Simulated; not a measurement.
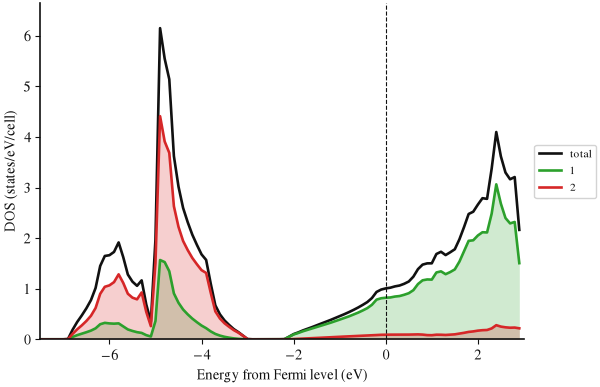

Density of states. Energies are counted from the Fermi level. The partial curves are projected on Löwdin-orthogonalised atomic shells.

Calculation on TbSe, space group Fm-3m (No. 225), 2 atoms in the cell.

DFT PBE, scalar-relativistic, plane waves, PAW; 4f electrons in the core of a trivalent norm-conserving potential, no spin polarisation, 16×16×16 k mesh, Gaussian smearing of 0.1 eV.

The numbered curves are projections. Which is which? The candidates: Se 4p, Tb 5d.

Answer. 1 is Tb 5d; 2 is Se 4p.

What is the density of states at the Fermi level?

Answer. It is a metal. The density of states at the Fermi level is about 1 per eV and cell (mean within 0.25 eV), or 0.5 per atom.

The open f shell carries no moment in this run, so this isn't likely the ground state. The structure is an invented one, so it need not be a known or stable phase. Spin-orbit coupling is left out, which matters for Tb.

Time and hardware: the PBE single point behind this (2 atoms in its input) took 35 s of wall time on one thread of Intel Xeon Platinum 8375C (Ice Lake), with a peak memory of 0.63 GiB. The host was shared, and the program was a development build.
